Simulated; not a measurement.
## Molecular dynamics, with input and output: SiN2H6O2 (part 3 of 3)

SiN2H6O2; RKS PBE-D4/STO-3G. It belongs to a series of runs on one base structure; here: dynamics from the start.

### Output, continued
```
md step   296: t =   148.00 fs  T =   279.9 K  F+E_penalty+E_count = -14849.91163538 eV  E_kin = 0.397912 eV  (26 SCF iters)
md step   297: t =   148.50 fs  T =   301.8 K  F+E_penalty+E_count = -14849.93389482 eV  E_kin = 0.429046 eV  (26 SCF iters)
md step   298: t =   149.00 fs  T =   323.2 K  F+E_penalty+E_count = -14849.94843609 eV  E_kin = 0.459514 eV  (27 SCF iters)
md step   299: t =   149.50 fs  T =   332.1 K  F+E_penalty+E_count = -14849.95150813 eV  E_kin = 0.472270 eV  (26 SCF iters)
these checks for a lower state are left out or cut short: starts, cluster_reference, orbital_swaps, neighbouring_geometries, increment
503 factors; integrals over basis functions are off by at most 1.0e-5 eV
mean field -14849.71981751 eV, -545.7171377918 hartree, gradient 2.2e-5 eV, S^2 0.000000; 0 other end points of the search recorded, 0 dependent functions left out
the calculation of the forces begins
reference -14849.71984197 eV, -545.7171386907 hartree; 25, 25 occupied and 10, 10 virtual orbitals, 503 factors
503 factors; integrals over basis functions are off by at most 1.0e-5 eV
mean field evaluation 2368: about -14849.7198 eV, gradient 2.2e-5 eV
mean field -14849.71981751 eV, -545.7171377918 hartree, gradient 2.2e-5 eV, S^2 0.000000; 1 other end points of the search recorded, 0 dependent functions left out
the calculation of the forces begins
reference -14849.71984197 eV, -545.7171386907 hartree; 25, 25 occupied and 10, 10 virtual orbitals, 503 factors
md step   300: t =   150.00 fs  T =   320.3 K  F+E_penalty+E_count = -14849.94330179 eV  E_kin = 0.455394 eV  (25 SCF iters)
```

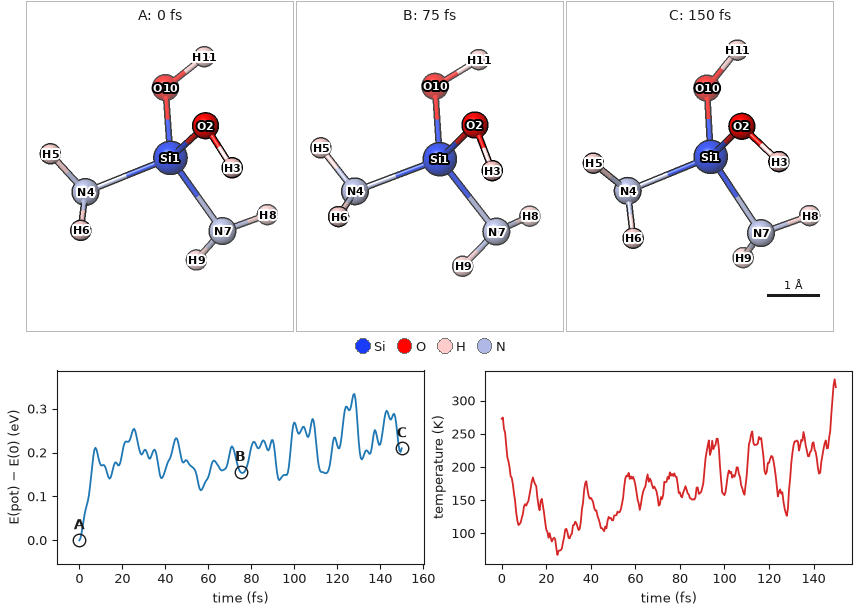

Figure 1. Frames of the molecular dynamics (ball-and-stick, seen at a tilt) above the curves, on which the letters mark them. The trajectory kept here has 301 frames over 150 fs. The temperature starts at 273 K, ranges from 67 to 332 K and averages 202 K over the second half. The potential energy ends 0.210 eV above its first value. After an unweighted best fit of the last frame on the first, the root-mean-square displacement is 0.18 Å, and H5 has moved furthest (0.32 Å).

```
Total energy: -14849.94332625 eV, -545.7253515866 hartree
Atom 0 at     0.045455    -0.053148    -0.185272 Å, force     0.121194     1.184847     1.702986 eV/Å
Atom 1 at     0.010926    -0.085104     1.570213 Å, force    -0.199889    -0.250768    -0.501639 eV/Å
Atom 2 at    -0.218492     0.884799     1.838631 Å, force     0.055692     0.113453    -0.210201 eV/Å
Atom 3 at     1.638532    -0.197497    -0.885690 Å, force     0.809328    -1.442274    -0.095225 eV/Å
Atom 4 at     2.288267    -0.881812    -0.355988 Å, force    -0.813219     0.608683    -0.498132 eV/Å
Atom 5 at     2.081772     0.725671    -0.735867 Å, force     0.737972     0.925212     0.025242 eV/Å
Atom 6 at    -0.394089     1.645995    -0.648333 Å, force    -0.076881    -0.221190    -0.254500 eV/Å
Atom 7 at    -1.440966     1.729876    -0.512257 Å, force    -0.354015     0.131164     0.118498 eV/Å
Atom 8 at    -0.332615     1.782783    -1.710168 Å, force     0.202330    -0.269709     0.287276 eV/Å
Atom 9 at    -0.811699    -1.403658    -0.678464 Å, force    -0.722535    -1.179588    -0.529768 eV/Å
Atom 10 at    -1.383044    -1.727649     0.120910 Å, force     0.240022     0.400169    -0.044535 eV/Å
Dipole moment:    -0.253027     0.139169     0.174548 e Å
```

### Trajectory as extended XYZ (Å, eV, eV/Å), 9 of the 301 frames kept, from step=0 to step=300
```
11
Properties=species:S:1:pos:R:3:forces:R:3 step=0 time_fs=0.0 energy=-14850.15294 temperature=272.7
Si   -0.0359   -0.0761   -0.0588    0.0019  -0.0129  -0.0068
O    -0.2256   -0.4130    1.6237   -0.0003   0.0062   0.0044
H    -0.3693    0.5331    2.0141    0.0003  -0.0040   0.0033
N     1.5784    0.1236   -0.7928    0.0021  -0.0011   0.0014
H     2.1481   -0.7550   -0.6215   -0.0008   0.0025  -0.0006
H     2.1143    0.8619   -0.2503   -0.0011   0.0011  -0.0012
N    -0.7813    1.5382   -0.2903   -0.0034   0.0061  -0.0003
H    -1.8326    1.4328   -0.3957   -0.0013   0.0016   0.0000
H    -0.4884    1.9027   -1.2431    0.0027  -0.0008  -0.0004
O    -0.6538   -1.4795   -0.8399    0.0010   0.0020  -0.0003
H    -1.3237   -1.8367   -0.1374   -0.0012  -0.0006   0.0003
11
Properties=species:S:1:pos:R:3:forces:R:3 step=38 time_fs=19.0 energy=-14849.97675 temperature=130.7
Si   -0.0055   -0.0787   -0.0611   -0.6692   0.1819   0.6823
O    -0.2883   -0.3152    1.6451    0.0947  -0.0987  -0.4151
H    -0.8649    0.5287    1.8068    0.1170   0.0891   0.2880
N     1.5817    0.0929   -0.7672    0.4895  -0.3759  -0.2300
H     2.0865   -0.8376   -0.8010   -0.0086   0.2670  -0.0006
H     2.2373    0.7565   -0.2745   -0.1869  -0.0555   0.0545
N    -0.7984    1.5536   -0.2417    0.4497  -0.9171   0.7169
H    -1.8184    1.2870   -0.2354   -0.7172   0.3223  -0.2077
H    -0.6578    1.9168   -1.2152    0.0667   0.1673  -0.6944
O    -0.6055   -1.4993   -0.8405    0.1821  -0.0426  -0.3773
H    -1.2580   -1.9594   -0.1811    0.1824   0.4623   0.1833
11
Properties=species:S:1:pos:R:3:forces:R:3 step=75 time_fs=37.5 energy=-14850.00422 temperature=175.7
Si   -0.0344   -0.0685   -0.0489   -0.1425  -0.3314   0.4509
O    -0.3025   -0.2684    1.6484    0.0510  -0.4579   0.1964
H    -0.8356    0.5886    1.8895    0.2805  -0.0723  -0.2246
N     1.5981    0.0616   -0.7659    0.4659  -0.1853   0.2930
H     2.0326   -0.9319   -0.7946   -0.3743   0.9163   0.1679
H     2.2291    0.6007   -0.0851   -0.1493  -0.3376  -0.3324
N    -0.8097    1.5080   -0.2385    0.8169   0.1208  -0.1425
H    -1.8544    1.4743   -0.2412   -0.4405  -0.0581  -0.2861
H    -0.5112    1.9267   -1.1536   -0.2851   0.3549  -0.2805
O    -0.5679   -1.5148   -0.8343   -0.1884   0.0657   0.3088
H    -1.1928   -1.9127   -0.1076   -0.0343  -0.0150  -0.1510
11
Properties=species:S:1:pos:R:3:forces:R:3 step=112 time_fs=56.0 energy=-14850.03573 temperature=186.9
Si   -0.0443   -0.0697   -0.0303    1.0516   0.8378  -0.5001
O    -0.2641   -0.2778    1.6454   -0.0117  -0.1531   0.5777
H    -0.3896    0.7013    1.9503   -0.0646  -0.0547   0.0205
N     1.6245    0.0612   -0.7589    0.1614  -0.5959   0.5574
H     1.9786   -0.9747   -0.7482   -0.1715   1.0189   0.0580
H     2.2500    0.5144    0.0007   -0.2600  -0.3234  -0.4129
N    -0.7957    1.5536   -0.2941    0.6278  -0.5245   0.4348
H    -1.8013    1.3391   -0.5065   -0.6615   0.3352  -0.3874
H    -0.4094    1.9734   -1.1874   -0.1676  -0.0793  -0.1868
O    -0.5562   -1.5135   -0.7700   -0.2341  -0.3115  -0.2881
H    -1.2374   -1.8841   -0.0970   -0.2698  -0.1496   0.1270
11
Properties=species:S:1:pos:R:3:forces:R:3 step=150 time_fs=75.0 energy=-14849.99737 temperature=182.0
Si    0.0301   -0.0363   -0.0476   -1.3272  -0.4500   0.5525
O    -0.1907   -0.2957    1.6755    0.3043   0.8417  -0.5937
H    -0.1156    0.6960    2.0059   -0.1654  -0.5079   0.0227
N     1.6509    0.0605   -0.7431    0.4238  -0.8813  -0.5448
H     2.0011   -0.9524   -0.8857   -0.1098   0.9942   0.2272
H     2.3838    0.5303   -0.1402   -0.1949  -0.1544   0.0783
N    -0.7883    1.5773   -0.4009    1.1147  -0.6332   0.6348
H    -1.7329    1.4008   -0.8317   -0.3703  -0.1840  -0.2638
H    -0.2235    1.9654   -1.2112   -0.0996   0.1410  -0.2468
O    -0.6102   -1.5250   -0.7300    0.3102   0.7254   0.1290
H    -1.4013   -1.7314   -0.0920    0.1142   0.1086   0.0046
11
Properties=species:S:1:pos:R:3:forces:R:3 step=188 time_fs=94.0 energy=-14850.00974 temperature=224.0
Si    0.0452   -0.0246   -0.0283   -0.0993  -0.1544  -0.6573
O    -0.0815   -0.2584    1.6437    0.0415  -0.1717   0.7903
H    -0.3652    0.6412    2.0478    0.0101   0.2571  -0.1116
N     1.6608    0.0544   -0.8230    0.4030  -1.0159   0.2076
H     2.1382   -0.9372   -0.7526   -0.5505   1.4256   0.1525
H     2.2633    0.6781   -0.1927    0.1152  -0.3775  -0.1652
N    -0.7229    1.5484   -0.4892    0.2742  -0.1224   0.5664
H    -1.6228    1.2730   -0.9680   -0.4591   0.0472  -0.2178
H    -0.1335    1.8509   -1.3150    0.0988   0.2255  -0.2908
O    -0.6512   -1.4531   -0.6752   -0.2292  -0.2646  -0.2385
H    -1.5262   -1.5865   -0.1291    0.3953   0.1511  -0.0356
11
Properties=species:S:1:pos:R:3:forces:R:3 step=225 time_fs=112.5 energy=-14849.99717 temperature=253.4
Si    0.0482   -0.0549   -0.0709    0.4951   1.1538   0.1056
O    -0.0075   -0.1969    1.6890   -0.3302   0.4382  -0.8926
H    -0.4922    0.6958    1.9295    0.2255  -0.2206  -0.0156
N     1.6570    0.0191   -0.8749    0.0897  -1.6598   0.2312
H     2.1533   -0.9234   -0.6094   -0.2074   1.2509  -0.2678
H     2.2207    0.7562   -0.3613    0.2626  -0.0403   0.2190
N    -0.6010    1.5691   -0.5785   -0.0245  -0.3648   0.8339
H    -1.5978    1.4233   -0.8923   -0.3778   0.0741  -0.1276
H    -0.1166    1.8320   -1.4820    0.1462  -0.1455  -0.1252
O    -0.7205   -1.4372   -0.7234   -0.4823  -0.2557   0.4309
H    -1.4391   -1.5913    0.0198    0.2032  -0.2304  -0.3918
11
Properties=species:S:1:pos:R:3:forces:R:3 step=262 time_fs=131.0 energy=-14849.96591 temperature=232.0
Si    0.0456   -0.0443   -0.1005   -0.4673  -1.4091  -1.3145
O     0.0021   -0.1362    1.5971   -0.3375   0.1659   0.7874
H    -0.4208    0.7769    1.8566    0.1851  -0.2521  -0.0328
N     1.6555   -0.0690   -0.8692   -0.2387  -0.7650  -0.0518
H     2.2789   -0.8673   -0.5152   -0.3663   0.6544  -0.0825
H     2.1373    0.8238   -0.5947    0.4598   0.1112   0.1814
N    -0.4978    1.5886   -0.6062    0.7472   0.0563  -0.6437
H    -1.5391    1.6248   -0.7464   -0.5860  -0.1410   0.0063
H    -0.1445    1.6263   -1.6242   -0.2337   0.2827   0.4922
O    -0.8049   -1.4709   -0.7798    0.6810   1.0613   0.7278
H    -1.3167   -1.8427    0.0496    0.1565   0.2355  -0.0698
11
Properties=species:S:1:pos:R:3:forces:R:3 step=300 time_fs=150.0 energy=-14849.94330 temperature=320.3
Si    0.0455   -0.0531   -0.1853    0.1212   1.1848   1.7030
O     0.0109   -0.0851    1.5702   -0.1999  -0.2508  -0.5016
H    -0.2185    0.8848    1.8386    0.0557   0.1135  -0.2102
N     1.6385   -0.1975   -0.8857    0.8093  -1.4423  -0.0952
H     2.2883   -0.8818   -0.3560   -0.8132   0.6087  -0.4981
H     2.0818    0.7257   -0.7359    0.7380   0.9252   0.0252
N    -0.3941    1.6460   -0.6483   -0.0769  -0.2212  -0.2545
H    -1.4410    1.7299   -0.5123   -0.3540   0.1312   0.1185
H    -0.3326    1.7828   -1.7102    0.2023  -0.2697   0.2873
O    -0.8117   -1.4037   -0.6785   -0.7225  -1.1796  -0.5298
H    -1.3830   -1.7276    0.1209    0.2400   0.4002  -0.0445
```

This output came from the following input.

### Input
```yaml
crystal:
  periodic: [false, false, false]
  atoms:
    - { symbol: Si, position_ang: [-0.03589, -0.076113, -0.058763] }
    - { symbol: O, position_ang: [-0.225556, -0.412952, 1.623712] }
    - { symbol: H, position_ang: [-0.369288, 0.533119, 2.01409] }
    - { symbol: "N", position_ang: [1.578425, 0.123559, -0.792792] }
    - { symbol: H, position_ang: [2.148078, -0.754998, -0.621531] }
    - { symbol: H, position_ang: [2.114345, 0.861921, -0.250325] }
    - { symbol: "N", position_ang: [-0.78128, 1.538232, -0.290312] }
    - { symbol: H, position_ang: [-1.83256, 1.432831, -0.395704] }
    - { symbol: H, position_ang: [-0.488352, 1.902697, -1.24312] }
    - { symbol: O, position_ang: [-0.65383, -1.479515, -0.839907] }
    - { symbol: H, position_ang: [-1.323691, -1.836681, -0.137449] }
basis:
  gaussian: { orbitals: STO-3G }
hamiltonian:
  xc: pbe
  dispersion: d4
md:
  timestep: 0.5
  n_steps: 300
  ensemble: nvt_langevin
  temperature: 300.0
  initial_velocities: maxwell_boltzmann
  seed: 161410
  friction: 0.005
```

Command:
```bash
dft run input.yaml --threads 1 --pin off --max-ram 2048MiB --backend cpu --events-out ev --progress --plain --runs-dir out
```

### Summary

| quantity | value |
| --- | --- |
| outcome | finished |
| mean temperature over the second half | 202 K |
| trajectory | 300 steps, 150 fs |
| ensemble | nvt_langevin |
| temperature in the input | 300.0 K |
| time step | 0.5 fs |
| potential energy (last step) | −14849.9433 eV |
| mean-field energy (last step) | −14849.7198 eV |
| largest force (length of the vector) (last step) | 2.078 eV/Å |
| hardware | 1 thread of Arm Neoverse N1, 24 GiB of memory available, shared host |
| wall time | 16 min |
| peak memory | 0.089 GiB |

### Notes

So short a trajectory is not equilibrated. The logged temperature at the start can lie below the typed one, since it is counted over all degrees of freedom. The mean temperature stays far from the 300 K of the thermostat over the second half: the run isn't equilibrated.
